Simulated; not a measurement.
# In3Ga5As8 (alloy, x = 0.625, one random ordering in a cell of 16 atoms, cell built by hand): band edges, effective masses and transport, part 3 of 4

How do electrons and holes move in In3Ga5As8 (alloy, x = 0.625, one random ordering in a cell of 16 atoms, cell built by hand)? Find the band edges, their curvature and the transport coefficients against doping.

DFT r2SCAN, scalar-relativistic, plane waves, PAW; PAW set soft_1.

So far, gap on the ground-state mesh (eV): step 2 (a first look on a coarse mesh) 0.524; step 3 (rough relaxation) 0.353; step 4 (relaxing the structure) 0.355; step 5 (tight relaxation) 0.355. The relaxed cell has a = 8.239, c = 11.707 Å (conventional setting).

The structure was built from a prototype and need not be the compound's stable phase.

## Step 6: Bands over the whole zone

A mesh of 8×8×8 points at fixed density shows where the extrema lie and feeds the interpolation.

Input file input.yaml:

```yaml
crystal:
  lattice:
    - [-4.1196154531, 4.1196154531, 5.8533804022]
    - [4.1196154531, -4.1196154531, 5.8533804022]
    - [4.1196154531, 4.1196154531, -5.8533804022]
  atoms:
    - { symbol: Ga, position: [0.7498968655, 0.7498968655, 0.499793731] }
    - { symbol: In, position: [0.75, 0.25, 0.5] }
    - { symbol: Ga, position: [0.2501031345, 0.7498968655, 0.0] }
    - { symbol: In, position: [0.2496616231, 0.2496616231, 0.0] }
    - { symbol: In, position: [0.7503383769, 0.7503383769, 0.0] }
    - { symbol: Ga, position: [0.7498968655, 0.2501031345, 0.0] }
    - { symbol: Ga, position: [0.25, 0.75, 0.5] }
    - { symbol: Ga, position: [0.2501031345, 0.2501031345, 0.500206269] }
    - { symbol: As, position: [0.6148842426, 0.8648369419, 0.2499526993] }
    - { symbol: As, position: [0.6350684567, 0.3851157574, 0.2499526993] }
    - { symbol: As, position: [0.1202730043, 0.8609353384, 0.7406623341] }
    - { symbol: As, position: [0.1351630581, 0.3851157574, 0.7500473007] }
    - { symbol: As, position: [0.6203893298, 0.8797269957, 0.7406623341] }
    - { symbol: As, position: [0.6148842426, 0.3649315433, 0.7500473007] }
    - { symbol: As, position: [0.1390646616, 0.8797269957, 0.2593376659] }
    - { symbol: As, position: [0.1202730043, 0.3796106702, 0.2593376659] }
kpoints:
  mp_grid: { grid: [6, 6, 6] }
  band_path:
    path:
      - [[0.0, 0.0, 0.0], [0.0, 0.0, 0.5], [0.25, 0.25, 0.25], [0.0, 0.5, 0.0], [0.0, 0.0, 0.0], [0.5, 0.5, -0.5], [0.37383399, 0.62616601, -0.37383399]]
      - [[-0.37383399, 0.37383399, 0.37383399], [0.0, 0.0, 0.0]]
      - [[0.0, 0.0, 0.5], [-0.24766798, 0.24766798, 0.5]]
      - [[0.5, 0.5, -0.24766798], [0.5, 0.5, -0.5]]
    npoints: 8
hamiltonian:
  xc: r2scan
  pseudopotentials: { kind: paw, paw: { folder: soft_1 } }
scf:
  occupations: { method: gaussian, width: 0.01 }
  n_extra_bands: 22
output:
  eigenvalues: true
  boltztrap: { nscf_kmesh: [8, 8, 8] }
checkpoint:
  read: start.run
  write: ck
  compress: false
  write_wavefunctions: false
  write_every: 100000
```

Launch:

```sh
dft run input.yaml --threads 4 --pin off --max-ram 10240MiB --backend cpu --events-out ev --progress --plain --runs-dir out
```

Numbers of over 12 decimals in the logs are rounded to 6 here.

Output:

```text
[...]
Crystal: 16 atoms, lattice volume = 397.356 Å³
Basis set: ecut = 500 eV, 10025 PW (Γ), exchange–correlation on 256×256×256 points (64 copies of the dense FFT grid, shifted against one another)
Bands: 134, of which v1, the nominal top of the filled ones, is band 112 counted from 1 (111 counted from 0)
Symmetry: 8 space group operations
[...]
k-points: 30 of 216 (time reversal used)
[...]
SCF iter   3: F=-74710.191426 eV  HF=-74710.191426 eV  |F-HF|=8.73e-11  |Δ(HF+E_count)|=  1.89e-10  Δρ=1.75e-7  dr2=6.37e-11  dr2_τ=1.82e-12  ethr=1.00e-12  ⟨swp⟩=1.1  Hψ=8176  notcnv=0
SCF 1 converged in 3 iterations: F = -74710.191426 eV  dr2 = 6.37e-11
[...]
NSCF: frozen V_eff on 76 k-points
[...]
SCF converged after 3 iterations
Free energy (F): -74710.191426 eV
[...]
Internal energy: -74710.191426 eV  (E = F + TS)
E sigma→0 (E₀):  -74710.191426 eV
Fermi energy:    7.612071 eV
[...]
--- Band table (eV; the first three rows and the last of 30) ---
  k-point 0: bands = [... 108 lower, 6.5857, 7.3384, 7.4344, 7.4344, 7.7896, 8.4541, 8.4541, 8.7573, ... 18 higher]
  k-point 1: bands = [... 108 lower, 6.3426, 6.4731, 7.0846, 7.1527, 8.8677, 8.9911, 9.0647, 9.2338, ... 18 higher]
  k-point 2: bands = [... 108 lower, 6.2810, 6.4256, 6.4860, 6.5703, 9.3253, 9.7327, 9.9814, 10.0321, ... 18 higher]
  k-point 29: bands = [... 108 lower, 6.0543, 6.0708, 6.5331, 6.5331, 9.6648, 9.7362, 9.9690, 9.9690, ... 18 higher]
```

The job ended after 9.1 min (4 threads of Intel Xeon at 2.50GHz (Skylake/Cascade Lake), shared host; peak memory 4.1 GiB; 32 min of CPU time).

Electronic bands along the path, in eV, zero at the Fermi level of the run; v1 is the highest filled band, c1 the lowest empty one:

```
     point     v4     v3     v2     v1    c1    c2    c3    c4
         Γ  -1.03  -0.27  -0.18  -0.18  0.18  0.84  0.84  1.15
         X  -1.54  -1.37  -1.24  -1.20  2.07  2.10  2.66  2.68
         P  -1.46  -1.41  -1.38  -1.33  2.66  2.93  3.12  3.18
         N  -0.90  -0.89  -0.79  -0.69  1.20  1.49  2.18  2.20
         Γ  -1.03  -0.27  -0.18  -0.18  0.18  0.84  0.84  1.15
         M  -1.56  -1.54  -1.08  -1.08  2.05  2.12  2.36  2.36
         S  -1.81  -1.56  -1.46  -0.78  2.17  2.26  2.61  3.04
jump to S0  -1.81  -1.56  -1.46  -0.78  2.17  2.26  2.61  3.04
         Γ  -1.03  -0.27  -0.18  -0.18  0.18  0.84  0.84  1.15
 jump to X  -1.54  -1.37  -1.24  -1.20  2.07  2.10  2.66  2.68
         R  -1.49  -1.44  -1.31  -1.26  2.74  2.74  2.98  3.14
 jump to G  -1.49  -1.44  -1.31  -1.26  2.74  2.74  2.98  3.14
         M  -1.56  -1.54  -1.08  -1.08  2.05  2.12  2.36  2.36
```

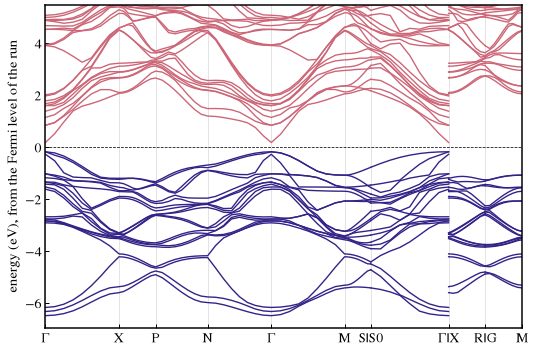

Electronic bands along the path; lines of filled and empty bands in two colours.

On this path the gap is direct, 0.36 eV, with the valence top at Γ and the conduction bottom at Γ.

## Step 7: Effective masses

Central differences along 13 directions give the curvature at each extremum. Two step lengths are used, which the caption names.

Edit input.yaml of step 6 so:

```diff
@@ -24,9 +24,2 @@
   mp_grid: { grid: [6, 6, 6] }
-  band_path:
-    path:
-      - [[0.0, 0.0, 0.0], [0.0, 0.0, 0.5], [0.25, 0.25, 0.25], [0.0, 0.5, 0.0], [0.0, 0.0, 0.0], [0.5, 0.5, -0.5], [0.37383399, 0.62616601, -0.37383399]]
-      - [[-0.37383399, 0.37383399, 0.37383399], [0.0, 0.0, 0.0]]
-      - [[0.0, 0.0, 0.5], [-0.24766798, 0.24766798, 0.5]]
-      - [[0.5, 0.5, -0.24766798], [0.5, 0.5, -0.5]]
-    npoints: 8
 hamiltonian:
@@ -39,3 +32,13 @@
   eigenvalues: true
-  boltztrap: { nscf_kmesh: [8, 8, 8] }
+  eigenstates:
+    kpoints:
+      - [0.0, 0.0, 0.0]
+      - [-0.005245257, 0.005245257, 0.005245257]
+      - [0.005245257, -0.005245257, 0.005245257]
+      - [0.007452755, 0.007452755, -0.007452755]
+      - [0.0, 0.0, 0.007417914]
+      - [-0.007417914, 0.007417914, 0.0]
+      - [0.001560937, 0.008978851, -0.001560937]
+      - [-0.008978851, -0.001560937, 0.008978851]
+      [... 98 more points cut here ...]
 checkpoint:
```

Output:

```text
[...]
Crystal: 16 atoms, lattice volume = 397.356 Å³
Basis set: ecut = 500 eV, 10025 PW (Γ), exchange–correlation on 256×256×256 points (64 copies of the dense FFT grid, shifted against one another)
Bands: 134, of which v1, the nominal top of the filled ones, is band 112 counted from 1 (111 counted from 0)
Symmetry: 8 space group operations
[...]
k-points: 30 of 216 (time reversal used)
[...]
SCF iter   3: F=-74710.191426 eV  HF=-74710.191426 eV  |F-HF|=8.73e-11  |Δ(HF+E_count)|=  1.89e-10  Δρ=1.75e-7  dr2=6.37e-11  dr2_τ=1.82e-12  ethr=1.00e-12  ⟨swp⟩=1.1  Hψ=8176  notcnv=0
SCF 1 converged in 3 iterations: F = -74710.191426 eV  dr2 = 6.37e-11
[...]
SCF converged after 3 iterations
Free energy (F): -74710.191426 eV
[...]
Internal energy: -74710.191426 eV  (E = F + TS)
E sigma→0 (E₀):  -74710.191426 eV
Fermi energy:    7.612071 eV
[...]
--- Band table (eV; the first three rows and the last of 30) ---
  k-point 0: bands = [... 108 lower, 6.5857, 7.3384, 7.4344, 7.4344, 7.7896, 8.4541, 8.4541, 8.7573, ... 18 higher]
  k-point 1: bands = [... 108 lower, 6.3426, 6.4731, 7.0846, 7.1527, 8.8677, 8.9911, 9.0647, 9.2338, ... 18 higher]
  k-point 2: bands = [... 108 lower, 6.2810, 6.4256, 6.4860, 6.5703, 9.3253, 9.7327, 9.9814, 10.0321, ... 18 higher]
  k-point 29: bands = [... 108 lower, 6.0543, 6.0708, 6.5331, 6.5331, 9.6648, 9.7362, 9.9690, 9.9690, ... 18 higher]
```

Elapsed: 9.5 min, on 4 threads; peak memory 4.8 GiB; 36 min of CPU time.

This step gave:

```
gap                             : 0.3552 eV
least direct gap at the extrema : 0.3552 eV
```

Principal masses from central differences at 0.008 and 0.03 1/Å; none where several bands meet, where no mass tensor could be fitted or where the gap at the point is too small for a parabola. Band extrema:

```
      band  point  k1  k2  k3  valleys in the zone  degeneracy  E - E_VBM (eV)  direct gap there (eV)  m1 (m_e)  m2 (m_e)  m3 (m_e)  DOS mass of one valley (m_e)  conductivity mass (m_e)  non-parabolicity (1/eV)
conduction      Γ   0   0   0                    1           1          0.3552                 0.3552    0.0266    0.0266    0.0321                        0.0283                   0.0282                      2.6
   valence      Γ   0   0   0                    1           2               0                 0.3552         -         -         -                             -                        -                        -
```

Cartesian directions of the cell. Directional masses, by row:

```
      band  point  branch from the edge  offset from the edge (eV)  m along 100 (m_e)  m along 010 (m_e)  m along 001 (m_e)  m along 110 (m_e)  m along 101 (m_e)  m along 011 (m_e)  m along 111 (m_e)
conduction      Γ                     1                          0             0.0266             0.0266             0.0321             0.0265             0.0291             0.0291             0.0282
   valence      Γ                     1                          0               3.41               3.41              0.407              0.399              0.729              0.729              0.402
   valence      Γ                     2                          0             0.0248             0.0248              0.407             0.0262             0.0487             0.0487             0.0393
   valence      Γ                     3                      0.096              0.477              0.477             0.0313              0.479             0.0561             0.0561             0.0783
```

Band alignment, in eV, zero at the valence-band maximum:

```
              energy (eV)
conduction Γ         0.35
   valence Γ         0.00
   valence Γ         0.00
   valence Γ        -0.10
```

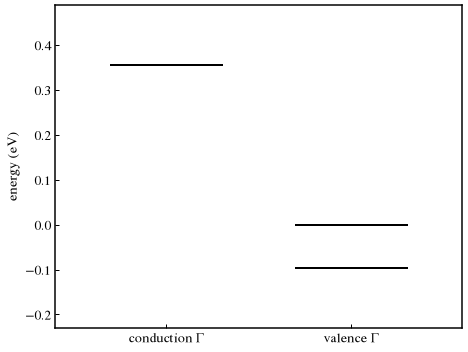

Band alignment.

The refined gap is 0.355 eV, within a few meV of the value on the ground-state mesh.

(Continued in part 4 of 4.)

[Launcher and loader lines and one remark on files are left out of these logs.]

[Logs are printed without paths, hosts, clocks, repeated set-up lines and the standing remarks that a program may print on its own settings, such as how far it seeks lower states.]

[Hosts, paths, dates, database ids (printed as entryN), source tags and the programs' standing remarks are cut or masked in the printed files.]
